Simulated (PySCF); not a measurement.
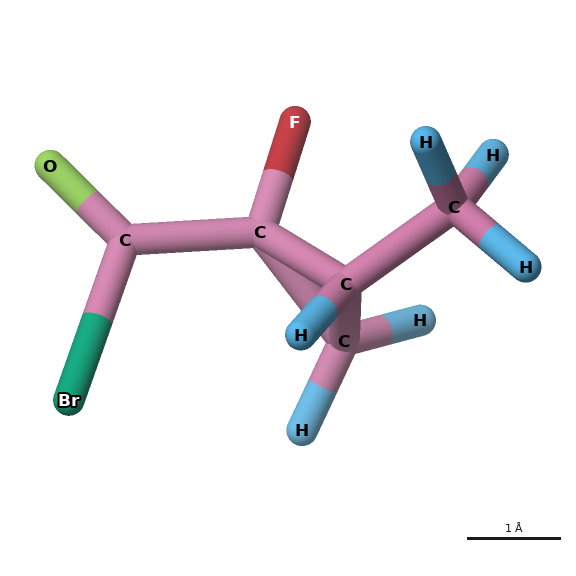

Stick drawing of a structure. Every bond is drawn as one stick, whatever its order.

Computed geometry: GFN2-xTB optimisation. No frequency run is at hand to confirm it as a minimum.

What does the picture show?

Formula C₅H₆BrFO. SMILES: `C[C@@H]1C[C@@]1(F)C(=O)Br`. Independent rings (smallest set): 1 of 3 members. Among its groups: C–F bond, C–Br bond. This geometry has C1 symmetry. Coordination, clear cases only: 1 C tetrahedral; 1 C trigonal planar.

The parts below concern this one geometry. Atoms keep their numbers from picture to picture.

Electronic properties

No frequency run is at hand to confirm it as a minimum. Method: B3LYP/pcJ-1 (pcSseg-1 on Br), gas phase (PySCF 2.14.0).

**Give the HOMO energy (Kohn–Sham orbital) at this level.**

−8.01 eV.

**What is the dipole moment?**

3.68 D.

**Give the HOMO–LUMO gap at this level.**

6.47 eV.

Spin–spin coupling

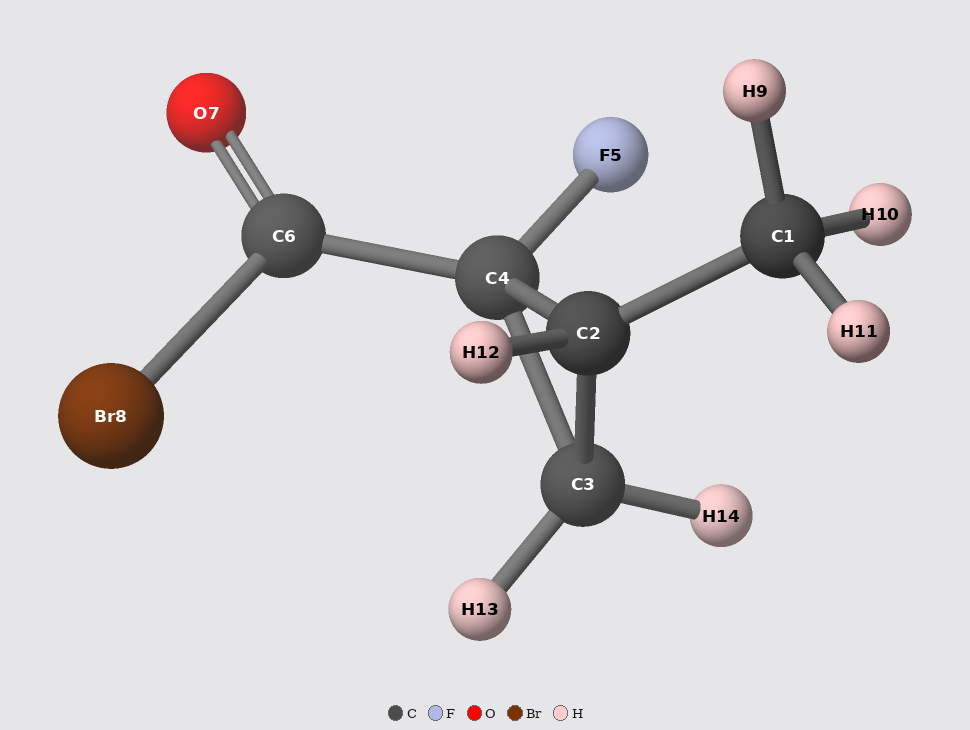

No frequency run is at hand to confirm it as a minimum. Level of theory: B3LYP/pcJ-1 (pcSseg-1 on Br) indirect spin-spin coupling, non-relativistic, gas phase (PySCF 2.14.0). Isotopes: 13C, 19F, 1H, 17O.

Give the spin–spin coupling constants of these pairs, with the number of bonds between them: C4/F5, C2/F5, C3/F5, C1/F5, F5/H14, F5/O7.

```
   pair  bonds apart  J (Hz)
 C4, F5            1  −295.4
 C2, F5            2     7.9
 C3, F5            2     7.4
 C1, F5            3     7.7
F5, H14            3    17.6
 F5, O7            3    −1.2
```

Density functionals are unreliable for couplings to fluorine, so those rows may be far off.

Quadrupole coupling

No frequency run is at hand to confirm it as a minimum. Electric field gradients from the ground-state density, B3LYP/pcJ-1 (pcSseg-1 on Br) (PySCF 2.14.0), non-relativistic apart from any core potentials.

Give the largest field-gradient component, the quadrupole coupling constant and the asymmetry for 17O at O7 (Q = −25.6 mb), 79Br at Br8 (Q = 313 mb), 2H at H9 (Q = 2.86 mb), 2H at H10 (Q = 2.86 mb), 2H at H11 (Q = 2.86 mb), 2H at H12 (Q = 2.86 mb).

```
atom  V_zz (a.u.)  e²qQ/h (MHz)     η
  O7       −1.429          8.60  0.47
 Br8        6.474         476.1  0.21
  H9        0.301         0.202  0.04
 H10        0.300         0.201  0.05
 H11        0.302         0.203  0.03
 H12        0.299         0.201  0.08
```

The geometry is semi-empirical. Around Br such bond lengths and angles can be off by a tenth of an ångström or more and by several degrees, and values that hang on the shape move with them.

Time and hardware: the PySCF run behind this (14 atoms in its input) needed 2.1 min (wall time) on one thread of Arm Neoverse V1, with a peak memory of 1.4 GiB. The host was shared with other jobs.
